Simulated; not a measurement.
## GeHF₃: molecular dynamics (part 1 of 5)

GeHF₃, computed with RKS PBE0-D4/def2-SVP.

It belongs to a series of runs on one base structure; here: dynamics from the highest image of the converged band. Figures and captions count atoms from 1; the log counts them from 0 in places.

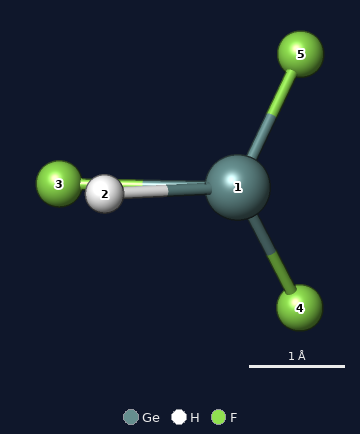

Fig. 1: The input geometry (ball-and-stick view, seen at a tilt; atoms are numbered from 1 in the order of the input). Sticks mark near contacts. Bond lengths as drawn: F–Ge 1.72 to 1.93 Å and Ge–H 1.61 Å.

Input file:
```yaml
crystal:
  periodic: [false, false, false]
  atoms:
    - { symbol: Ge, position_ang: [-0.207447, 0.005443, 0.346007] }
    - { symbol: H, position_ang: [0.965563, 0.007385, 1.454497] }
    - { symbol: F, position_ang: [1.726171, -0.015892, 0.33647] }
    - { symbol: F, position_ang: [-0.626134, 1.34065, -0.659927] }
    - { symbol: F, position_ang: [-0.664753, -1.337586, -0.632345] }
basis:
  gaussian: { orbitals: def2-SVP }
hamiltonian:
  xc: pbe0
  dispersion: d4
md:
  timestep: 0.5
  n_steps: 200
  ensemble: nve
  temperature: 100.0
  initial_velocities: maxwell_boltzmann
  seed: 11318
```

Command:
```bash
dft run input.yaml --threads 1 --pin off --max-ram 2048MiB --backend cpu --events-out ev --progress --plain --runs-dir out
```

Output:
```
Engine: dft, aarch64-unknown-linux-gnu
Functional definition: PBE0
  parameter a = 0.25
  parameter kappa = 0.804
  parameter beta = 0.06672455060314922
  exchange = (1 - a)*pbe_x(kappa = kappa, mu = beta*pi^2/3) + a*exact_x
  correlation = pbe_c(beta = beta)
809 factors; integrals over basis functions are off by at most 3.2e-4 eV
mean field evaluation 1: about -64652.6091 eV, gradient 5.2e1 eV
mean field evaluation 2: about -64641.1776 eV, gradient 1.0e2 eV
mean field evaluation 4: about -64656.9679 eV, gradient 4.0e0 eV
mean field evaluation 8: about -64657.0061 eV, gradient 5.8e-2 eV
mean field evaluation 16: about -64657.0061 eV, gradient 2.0e-5 eV
mean field -64657.00611873 eV, -2376.1011487706 hartree, gradient 2.0e-5 eV, S^2 0.000000; 0 other end points of the search recorded, 0 dependent functions left out
the calculation of the forces begins
reference -64657.00613863 eV, -2376.1011495018 hartree; 30, 30 occupied and 49, 49 virtual orbitals, 809 factors
md step     0: t =     0.00 fs  T =   100.0 K  F+E_penalty+E_count = -64657.06429962 eV  E_kin = 0.038778 eV  conserved = -64657.02552162 eV  (27 SCF iters)
these checks for a lower state are left out or cut short: starts, cluster_reference, orbital_swaps, neighbouring_geometries, increment
809 factors; integrals over basis functions are off by at most 3.2e-4 eV
mean field -64657.00592151 eV, -2376.1011415228 hartree, gradient 1.3e-5 eV, S^2 0.000000; 0 other end points of the search recorded, 0 dependent functions left out
the calculation of the forces begins
reference -64657.00594140 eV, -2376.1011422536 hartree; 30, 30 occupied and 49, 49 virtual orbitals, 809 factors
md step     1: t =     0.50 fs  T =    99.5 K  F+E_penalty+E_count = -64657.06410010 eV  E_kin = 0.038580 eV  conserved = -64657.02552047 eV  (26 SCF iters)
[... from here on the SCF iterations and repeated set-up lines of each step are left out, up to the last step ...]
md step     2: t =     1.00 fs  T =    98.1 K  F+E_penalty+E_count = -64657.06354004 eV  E_kin = 0.038022 eV  conserved = -64657.02551785 eV  (26 SCF iters)
md step     3: t =     1.50 fs  T =    95.8 K  F+E_penalty+E_count = -64657.06265970 eV  E_kin = 0.037146 eV  conserved = -64657.02551405 eV  (26 SCF iters)
md step     4: t =     2.00 fs  T =    92.9 K  F+E_penalty+E_count = -64657.06151830 eV  E_kin = 0.036009 eV  conserved = -64657.02550942 eV  (26 SCF iters)
md step     5: t =     2.50 fs  T =    89.4 K  F+E_penalty+E_count = -64657.06018814 eV  E_kin = 0.034684 eV  conserved = -64657.02550442 eV  (25 SCF iters)
md step     6: t =     3.00 fs  T =    85.7 K  F+E_penalty+E_count = -64657.05874799 eV  E_kin = 0.033249 eV  conserved = -64657.02549942 eV  (25 SCF iters)
md step     7: t =     3.50 fs  T =    82.0 K  F+E_penalty+E_count = -64657.05727686 eV  E_kin = 0.031782 eV  conserved = -64657.02549480 eV  (24 SCF iters)
md step     8: t =     4.00 fs  T =    78.3 K  F+E_penalty+E_count = -64657.05584837 eV  E_kin = 0.030358 eV  conserved = -64657.02549074 eV  (24 SCF iters)
md step     9: t =     4.50 fs  T =    74.9 K  F+E_penalty+E_count = -64657.05452703 eV  E_kin = 0.029040 eV  conserved = -64657.02548739 eV  (25 SCF iters)
md step    10: t =     5.00 fs  T =    71.9 K  F+E_penalty+E_count = -64657.05336603 eV  E_kin = 0.027881 eV  conserved = -64657.02548467 eV  (24 SCF iters)
md step    11: t =     5.50 fs  T =    69.4 K  F+E_penalty+E_count = -64657.05240782 eV  E_kin = 0.026925 eV  conserved = -64657.02548260 eV  (25 SCF iters)
md step    12: t =     6.00 fs  T =    67.6 K  F+E_penalty+E_count = -64657.05168614 eV  E_kin = 0.026205 eV  conserved = -64657.02548073 eV  (26 SCF iters)
md step    13: t =     6.50 fs  T =    66.4 K  F+E_penalty+E_count = -64657.05123131 eV  E_kin = 0.025753 eV  conserved = -64657.02547868 eV  (26 SCF iters)
md step    14: t =     7.00 fs  T =    66.0 K  F+E_penalty+E_count = -64657.05107697 eV  E_kin = 0.025601 eV  conserved = -64657.02547589 eV  (26 SCF iters)
md step    15: t =     7.50 fs  T =    66.5 K  F+E_penalty+E_count = -64657.05126838 eV  E_kin = 0.025797 eV  conserved = -64657.02547137 eV  (26 SCF iters)
md step    16: t =     8.00 fs  T =    68.1 K  F+E_penalty+E_count = -64657.05187388 eV  E_kin = 0.026409 eV  conserved = -64657.02546523 eV  (25 SCF iters)
md step    17: t =     8.50 fs  T =    71.0 K  F+E_penalty+E_count = -64657.05299163 eV  E_kin = 0.027537 eV  conserved = -64657.02545501 eV  (25 SCF iters)
md step    18: t =     9.00 fs  T =    75.6 K  F+E_penalty+E_count = -64657.05476762 eV  E_kin = 0.029325 eV  conserved = -64657.02544291 eV  (25 SCF iters)
md step    19: t =     9.50 fs  T =    82.4 K  F+E_penalty+E_count = -64657.05739689 eV  E_kin = 0.031970 eV  conserved = -64657.02542697 eV  (26 SCF iters)
md step    20: t =    10.00 fs  T =    92.1 K  F+E_penalty+E_count = -64657.06113800 eV  E_kin = 0.035731 eV  conserved = -64657.02540676 eV  (26 SCF iters)
md step    21: t =    10.50 fs  T =   105.6 K  F+E_penalty+E_count = -64657.06631898 eV  E_kin = 0.040937 eV  conserved = -64657.02538190 eV  (28 SCF iters)
md step    22: t =    11.00 fs  T =   123.8 K  F+E_penalty+E_count = -64657.07334309 eV  E_kin = 0.047991 eV  conserved = -64657.02535222 eV  (32 SCF iters)
md step    23: t =    11.50 fs  T =   148.0 K  F+E_penalty+E_count = -64657.08269256 eV  E_kin = 0.057375 eV  conserved = -64657.02531771 eV  (32 SCF iters)
md step    24: t =    12.00 fs  T =   179.6 K  F+E_penalty+E_count = -64657.09493033 eV  E_kin = 0.069652 eV  conserved = -64657.02527847 eV  (32 SCF iters)
md step    25: t =    12.50 fs  T =   220.4 K  F+E_penalty+E_count = -64657.11070003 eV  E_kin = 0.085465 eV  conserved = -64657.02523482 eV  (31 SCF iters)
md step    26: t =    13.00 fs  T =   272.2 K  F+E_penalty+E_count = -64657.13072365 eV  E_kin = 0.105536 eV  conserved = -64657.02518737 eV  (31 SCF iters)
md step    27: t =    13.50 fs  T =   336.9 K  F+E_penalty+E_count = -64657.15579580 eV  E_kin = 0.130659 eV  conserved = -64657.02513696 eV  (31 SCF iters)
md step    28: t =    14.00 fs  T =   417.0 K  F+E_penalty+E_count = -64657.18677367 eV  E_kin = 0.161689 eV  conserved = -64657.02508497 eV  (31 SCF iters)
md step    29: t =    14.50 fs  T =   514.5 K  F+E_penalty+E_count = -64657.22456004 eV  E_kin = 0.199526 eV  conserved = -64657.02503385 eV  (31 SCF iters)
md step    30: t =    15.00 fs  T =   632.0 K  F+E_penalty+E_count = -64657.27007527 eV  E_kin = 0.245089 eV  conserved = -64657.02498672 eV  (31 SCF iters)
md step    31: t =    15.50 fs  T =   771.7 K  F+E_penalty+E_count = -64657.32421672 eV  E_kin = 0.299269 eV  conserved = -64657.02494767 eV  (31 SCF iters)
md step    32: t =    16.00 fs  T =   935.8 K  F+E_penalty+E_count = -64657.38780255 eV  E_kin = 0.362880 eV  conserved = -64657.02492266 eV  (31 SCF iters, 3 dispersion substeps)
md step    33: t =    16.50 fs  T =  1125.8 K  F+E_penalty+E_count = -64657.46149511 eV  E_kin = 0.436578 eV  conserved = -64657.02491737 eV  (31 SCF iters, 3 dispersion substeps)
md step    34: t =    17.00 fs  T =  1343.0 K  F+E_penalty+E_count = -64657.54571177 eV  E_kin = 0.520772 eV  conserved = -64657.02493990 eV  (31 SCF iters, 3 dispersion substeps)
md step    35: t =    17.50 fs  T =  1587.3 K  F+E_penalty+E_count = -64657.64051692 eV  E_kin = 0.615519 eV  conserved = -64657.02499787 eV  (30 SCF iters, 3 dispersion substeps)
md step    36: t =    18.00 fs  T =  1857.8 K  F+E_penalty+E_count = -64657.74551269 eV  E_kin = 0.720414 eV  conserved = -64657.02509822 eV  (30 SCF iters, 3 dispersion substeps)
md step    37: t =    18.50 fs  T =  2152.0 K  F+E_penalty+E_count = -64657.85974137 eV  E_kin = 0.834496 eV  conserved = -64657.02524493 eV  (29 SCF iters, 3 dispersion substeps)
md step    38: t =    19.00 fs  T =  2465.8 K  F+E_penalty+E_count = -64657.98162672 eV  E_kin = 0.956190 eV  conserved = -64657.02543698 eV  (30 SCF iters, 3 dispersion substeps)
md step    39: t =    19.50 fs  T =  2793.6 K  F+E_penalty+E_count = -64658.10897874 eV  E_kin = 1.083310 eV  conserved = -64657.02566829 eV  (30 SCF iters, 3 dispersion substeps)
md step    40: t =    20.00 fs  T =  3128.5 K  F+E_penalty+E_count = -64658.23907741 eV  E_kin = 1.213151 eV  conserved = -64657.02592639 eV  (28 SCF iters, 3 dispersion substeps)
md step    41: t =    20.50 fs  T =  3462.4 K  F+E_penalty+E_count = -64658.36883951 eV  E_kin = 1.342645 eV  conserved = -64657.02619457 eV  (30 SCF iters, 3 dispersion substeps)
md step    42: t =    21.00 fs  T =  3787.2 K  F+E_penalty+E_count = -64658.49504064 eV  E_kin = 1.468585 eV  conserved = -64657.02645595 eV  (29 SCF iters, 3 dispersion substeps)
md step    43: t =    21.50 fs  T =  4094.7 K  F+E_penalty+E_count = -64658.61455425 eV  E_kin = 1.587858 eV  conserved = -64657.02669657 eV  (29 SCF iters, 3 dispersion substeps)
md step    44: t =    22.00 fs  T =  4377.9 K  F+E_penalty+E_count = -64658.72456596 eV  E_kin = 1.697666 eV  conserved = -64657.02690021 eV  (29 SCF iters, 3 dispersion substeps)
md step    45: t =    22.50 fs  T =  4630.7 K  F+E_penalty+E_count = -64658.82275992 eV  E_kin = 1.795699 eV  conserved = -64657.02706137 eV  (29 SCF iters, 3 dispersion substeps)
md step    46: t =    23.00 fs  T =  4848.7 K  F+E_penalty+E_count = -64658.90741724 eV  E_kin = 1.880242 eV  conserved = -64657.02717564 eV  (29 SCF iters, 3 dispersion substeps)
md step    47: t =    23.50 fs  T =  5029.2 K  F+E_penalty+E_count = -64658.97746678 eV  E_kin = 1.950224 eV  conserved = -64657.02724302 eV  (29 SCF iters, 3 dispersion substeps)
md step    48: t =    24.00 fs  T =  5171.0 K  F+E_penalty+E_count = -64659.03247739 eV  E_kin = 2.005210 eV  conserved = -64657.02726724 eV  (29 SCF iters, 3 dispersion substeps)
md step    49: t =    24.50 fs  T =  5274.5 K  F+E_penalty+E_count = -64659.07259409 eV  E_kin = 2.045339 eV  conserved = -64657.02725484 eV  (30 SCF iters, 3 dispersion substeps)
md step    50: t =    25.00 fs  T =  5341.2 K  F+E_penalty+E_count = -64659.09843429 eV  E_kin = 2.071219 eV  conserved = -64657.02721505 eV  (28 SCF iters, 3 dispersion substeps)
md step    51: t =    25.50 fs  T =  5373.7 K  F+E_penalty+E_count = -64659.11095763 eV  E_kin = 2.083801 eV  conserved = -64657.02715677 eV  (29 SCF iters, 3 dispersion substeps)
md step    52: t =    26.00 fs  T =  5374.8 K  F+E_penalty+E_count = -64659.11133203 eV  E_kin = 2.084245 eV  conserved = -64657.02708732 eV  (28 SCF iters, 3 dispersion substeps)
md step    53: t =    26.50 fs  T =  5347.9 K  F+E_penalty+E_count = -64659.10081437 eV  E_kin = 2.073799 eV  conserved = -64657.02701495 eV  (29 SCF iters, 3 dispersion substeps)
md step    54: t =    27.00 fs  T =  5296.0 K  F+E_penalty+E_count = -64659.08064562 eV  E_kin = 2.053700 eV  conserved = -64657.02694609 eV  (29 SCF iters, 3 dispersion substeps)
md step    55: t =    27.50 fs  T =  5222.3 K  F+E_penalty+E_count = -64659.05197011 eV  E_kin = 2.025088 eV  conserved = -64657.02688182 eV  (30 SCF iters, 3 dispersion substeps)
md step    56: t =    28.00 fs  T =  5129.1 K  F+E_penalty+E_count = -64659.01579268 eV  E_kin = 1.988966 eV  conserved = -64657.02682620 eV  (29 SCF iters, 3 dispersion substeps)
md step    57: t =    28.50 fs  T =  5018.7 K  F+E_penalty+E_count = -64658.97294430 eV  E_kin = 1.946163 eV  conserved = -64657.02678166 eV  (29 SCF iters, 3 dispersion substeps)
md step    58: t =    29.00 fs  T =  4892.8 K  F+E_penalty+E_count = -64658.92406675 eV  E_kin = 1.897320 eV  conserved = -64657.02674661 eV  (29 SCF iters, 3 dispersion substeps)
md step    59: t =    29.50 fs  T =  4752.4 K  F+E_penalty+E_count = -64658.86961760 eV  E_kin = 1.842897 eV  conserved = -64657.02672094 eV  (29 SCF iters, 3 dispersion substeps)
md step    60: t =    30.00 fs  T =  4598.4 K  F+E_penalty+E_count = -64658.80987566 eV  E_kin = 1.783172 eV  conserved = -64657.02670369 eV  (26 SCF iters, 3 dispersion substeps)
md step    61: t =    30.50 fs  T =  4431.0 K  F+E_penalty+E_count = -64658.74495547 eV  E_kin = 1.718262 eV  conserved = -64657.02669369 eV  (28 SCF iters, 3 dispersion substeps)
md step    62: t =    31.00 fs  T =  4250.2 K  F+E_penalty+E_count = -64658.67482627 eV  E_kin = 1.648136 eV  conserved = -64657.02668984 eV  (29 SCF iters, 3 dispersion substeps)
md step    63: t =    31.50 fs  T =  4055.5 K  F+E_penalty+E_count = -64658.59933372 eV  E_kin = 1.572644 eV  conserved = -64657.02668935 eV  (29 SCF iters, 3 dispersion substeps)
md step    64: t =    32.00 fs  T =  3846.4 K  F+E_penalty+E_count = -64658.51823236 eV  E_kin = 1.491542 eV  conserved = -64657.02668996 eV  (29 SCF iters, 3 dispersion substeps)
md step    65: t =    32.50 fs  T =  3622.0 K  F+E_penalty+E_count = -64658.43122731 eV  E_kin = 1.404538 eV  conserved = -64657.02668887 eV  (29 SCF iters, 3 dispersion substeps)
md step    66: t =    33.00 fs  T =  3381.7 K  F+E_penalty+E_count = -64658.33803037 eV  E_kin = 1.311349 eV  conserved = -64657.02668121 eV  (29 SCF iters, 3 dispersion substeps)
md step    67: t =    33.50 fs  T =  3124.9 K  F+E_penalty+E_count = -64658.23843932 eV  E_kin = 1.211779 eV  conserved = -64657.02666046 eV  (29 SCF iters, 3 dispersion substeps)
md step    68: t =    34.00 fs  T =  2851.7 K  F+E_penalty+E_count = -64658.13244430 eV  E_kin = 1.105826 eV  conserved = -64657.02661866 eV  (29 SCF iters, 3 dispersion substeps)
md step    69: t =    34.50 fs  T =  2562.8 K  F+E_penalty+E_count = -64658.02036247 eV  E_kin = 0.993817 eV  conserved = -64657.02654578 eV  (29 SCF iters, 3 dispersion substeps)
md step    70: t =    35.00 fs  T =  2260.5 K  F+E_penalty+E_count = -64657.90300297 eV  E_kin = 0.876573 eV  conserved = -64657.02643002 eV  (29 SCF iters, 3 dispersion substeps)
md step    71: t =    35.50 fs  T =  1948.5 K  F+E_penalty+E_count = -64657.78185168 eV  E_kin = 0.755587 eV  conserved = -64657.02626447 eV  (29 SCF iters, 3 dispersion substeps)
md step    72: t =    36.00 fs  T =  1632.9 K  F+E_penalty+E_count = -64657.65923082 eV  E_kin = 0.633190 eV  conserved = -64657.02604052 eV  (29 SCF iters, 3 dispersion substeps)
md step    73: t =    36.50 fs  T =  1322.0 K  F+E_penalty+E_count = -64657.53842043 eV  E_kin = 0.512661 eV  conserved = -64657.02575897 eV  (29 SCF iters, 3 dispersion substeps)
md step    74: t =    37.00 fs  T =  1026.9 K  F+E_penalty+E_count = -64657.42365395 eV  E_kin = 0.398222 eV  conserved = -64657.02543167 eV  (29 SCF iters, 3 dispersion substeps)
md step    75: t =    37.50 fs  T =   760.4 K  F+E_penalty+E_count = -64657.31993513 eV  E_kin = 0.294851 eV  conserved = -64657.02508374 eV  (29 SCF iters, 3 dispersion substeps)
md step    76: t =    38.00 fs  T =   536.1 K  F+E_penalty+E_count = -64657.23263544 eV  E_kin = 0.207882 eV  conserved = -64657.02475374 eV  (30 SCF iters, 3 dispersion substeps)
md step    77: t =    38.50 fs  T =   367.2 K  F+E_penalty+E_count = -64657.16688540 eV  E_kin = 0.142399 eV  conserved = -64657.02448684 eV  (30 SCF iters, 3 dispersion substeps)
md step    78: t =    39.00 fs  T =   264.4 K  F+E_penalty+E_count = -64657.12685597 eV  E_kin = 0.102531 eV  conserved = -64657.02432543 eV  (27 SCF iters, 3 dispersion substeps)
md step    79: t =    39.50 fs  T =   234.1 K  F+E_penalty+E_count = -64657.11508588 eV  E_kin = 0.090790 eV  conserved = -64657.02429552 eV  (31 SCF iters, 3 dispersion substeps)
md step    80: t =    40.00 fs  T =   277.6 K  F+E_penalty+E_count = -64657.13204731 eV  E_kin = 0.107647 eV  conserved = -64657.02440053 eV  (23 SCF iters, 3 dispersion substeps)
md step    81: t =    40.50 fs  T =   390.6 K  F+E_penalty+E_count = -64657.17607784 eV  E_kin = 0.151458 eV  conserved = -64657.02461941 eV  (31 SCF iters, 3 dispersion substeps)
md step    82: t =    41.00 fs  T =   564.2 K  F+E_penalty+E_count = -64657.24370277 eV  E_kin = 0.218790 eV  conserved = -64657.02491293 eV  (31 SCF iters, 3 dispersion substeps)
md step    83: t =    41.50 fs  T =   786.6 K  F+E_penalty+E_count = -64657.33024516 eV  E_kin = 0.305010 eV  conserved = -64657.02523555 eV  (30 SCF iters, 3 dispersion substeps)
md step    84: t =    42.00 fs  T =  1044.4 K  F+E_penalty+E_count = -64657.43054391 eV  E_kin = 0.404997 eV  conserved = -64657.02554704 eV  (29 SCF iters, 3 dispersion substeps)
md step    85: t =    42.50 fs  T =  1324.9 K  F+E_penalty+E_count = -64657.53960125 eV  E_kin = 0.513782 eV  conserved = -64657.02581904 eV  (29 SCF iters, 3 dispersion substeps)
md step    86: t =    43.00 fs  T =  1616.9 K  F+E_penalty+E_count = -64657.65304683 eV  E_kin = 0.627009 eV  conserved = -64657.02603794 eV  (29 SCF iters, 3 dispersion substeps)
md step    87: t =    43.50 fs  T =  1911.3 K  F+E_penalty+E_count = -64657.76738060 eV  E_kin = 0.741180 eV  conserved = -64657.02620091 eV  (29 SCF iters, 3 dispersion substeps)
md step    88: t =    44.00 fs  T =  2201.5 K  F+E_penalty+E_count = -64657.88002910 eV  E_kin = 0.853716 eV  conserved = -64657.02631328 eV  (29 SCF iters, 3 dispersion substeps)
md step    89: t =    44.50 fs  T =  2483.1 K  F+E_penalty+E_count = -64657.98926731 eV  E_kin = 0.962883 eV  conserved = -64657.02638438 eV  (29 SCF iters, 3 dispersion substeps)
md step    90: t =    45.00 fs  T =  2753.2 K  F+E_penalty+E_count = -64658.09407223 eV  E_kin = 1.067646 eV  conserved = -64657.02642588 eV  (30 SCF iters, 3 dispersion substeps)
md step    91: t =    45.50 fs  T =  3010.7 K  F+E_penalty+E_count = -64658.19394987 eV  E_kin = 1.167504 eV  conserved = -64657.02644549 eV  (29 SCF iters, 3 dispersion substeps)
md step    92: t =    46.00 fs  T =  3255.3 K  F+E_penalty+E_count = -64658.28877686 eV  E_kin = 1.262324 eV  conserved = -64657.02645241 eV  (29 SCF iters, 3 dispersion substeps)
md step    93: t =    46.50 fs  T =  3487.0 K  F+E_penalty+E_count = -64658.37865338 eV  E_kin = 1.352200 eV  conserved = -64657.02645318 eV  (28 SCF iters, 3 dispersion substeps)
md step    94: t =    47.00 fs  T =  3706.6 K  F+E_penalty+E_count = -64658.46379017 eV  E_kin = 1.437337 eV  conserved = -64657.02645326 eV  (29 SCF iters, 3 dispersion substeps)
md step    95: t =    47.50 fs  T =  3914.5 K  F+E_penalty+E_count = -64658.54441700 eV  E_kin = 1.517961 eV  conserved = -64657.02645650 eV  (29 SCF iters, 3 dispersion substeps)
md step    96: t =    48.00 fs  T =  4111.2 K  F+E_penalty+E_count = -64658.62071546 eV  E_kin = 1.594250 eV  conserved = -64657.02646511 eV  (29 SCF iters, 3 dispersion substeps)
md step    97: t =    48.50 fs  T =  4297.0 K  F+E_penalty+E_count = -64658.69277358 eV  E_kin = 1.666292 eV  conserved = -64657.02648126 eV  (26 SCF iters, 3 dispersion substeps)
md step    98: t =    49.00 fs  T =  4471.7 K  F+E_penalty+E_count = -64658.76055028 eV  E_kin = 1.734045 eV  conserved = -64657.02650551 eV  (30 SCF iters, 3 dispersion substeps)
md step    99: t =    49.50 fs  T =  4634.9 K  F+E_penalty+E_count = -64658.82385534 eV  E_kin = 1.797318 eV  conserved = -64657.02653751 eV  (29 SCF iters, 3 dispersion substeps)
md step   100: t =    50.00 fs  T =  4785.6 K  F+E_penalty+E_count = -64658.88233913 eV  E_kin = 1.855760 eV  conserved = -64657.02657880 eV  (29 SCF iters, 3 dispersion substeps)
md step   101: t =    50.50 fs  T =  4922.5 K  F+E_penalty+E_count = -64658.93548569 eV  E_kin = 1.908857 eV  conserved = -64657.02662840 eV  (29 SCF iters, 3 dispersion substeps)
md step   102: t =    51.00 fs  T =  5043.9 K  F+E_penalty+E_count = -64658.98262206 eV  E_kin = 1.955937 eV  conserved = -64657.02668495 eV  (29 SCF iters, 3 dispersion substeps)
md step   103: t =    51.50 fs  T =  5147.7 K  F+E_penalty+E_count = -64659.02293286 eV  E_kin = 1.996187 eV  conserved = -64657.02674608 eV  (29 SCF iters, 3 dispersion substeps)
md step   104: t =    52.00 fs  T =  5231.5 K  F+E_penalty+E_count = -64659.05548892 eV  E_kin = 2.028680 eV  conserved = -64657.02680926 eV  (30 SCF iters, 3 dispersion substeps)
md step   105: t =    52.50 fs  T =  5292.7 K  F+E_penalty+E_count = -64659.07928606 eV  E_kin = 2.052415 eV  conserved = -64657.02687095 eV  (29 SCF iters, 3 dispersion substeps)
md step   106: t =    53.00 fs  T =  5328.7 K  F+E_penalty+E_count = -64659.09329776 eV  E_kin = 2.066369 eV  conserved = -64657.02692892 eV  (29 SCF iters, 3 dispersion substeps)
md step   107: t =    53.50 fs  T =  5336.9 K  F+E_penalty+E_count = -64659.09652943 eV  E_kin = 2.069552 eV  conserved = -64657.02697705 eV  (28 SCF iters, 3 dispersion substeps)
md step   108: t =    54.00 fs  T =  5315.1 K  F+E_penalty+E_count = -64659.08809412 eV  E_kin = 2.061081 eV  conserved = -64657.02701278 eV  (29 SCF iters, 3 dispersion substeps)
```

Timing: the PBE0-D4/def2-SVP dynamics run behind this (5 atoms in its input) took 10 min of wall time on one thread of Arm Neoverse V1, with a peak memory of 0.16 GiB. The host was shared with other jobs. The program was a development build.
